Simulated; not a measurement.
# Bands of 1T-SnSe₂ 5 layers along high-symmetry lines

1T-SnSe₂ 5 layers, a = 3.837 Å in the plane. The bands below were calculated with the PBE functional (a plane-wave cutoff of 420 eV and 12 × 12 × 1 k-points). Zero is the top of the valence band.

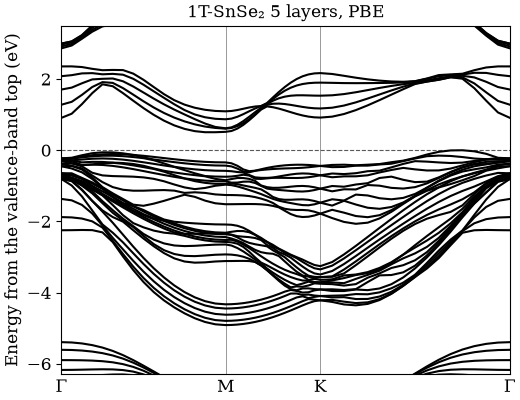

**Where on the path is the highest filled state?** Between Γ and K (about 25 % of the way from Γ).

**Where is the bottom of the conduction band?** Between M and Γ (about 6 % of the way from M).

**Is the gap on this path direct, and how large is it?** Indirect, 0.51 eV; the smallest vertical gap is 0.83 eV.

Spin–orbit coupling is left out.

Run time: 3 min on 4 threads of Arm Neoverse V1, shared host (SCF, bands and DOS, PBE-D3(BJ), SnSe2, 15 atoms, k-mesh 12×12×1, cutoff 420 eV).
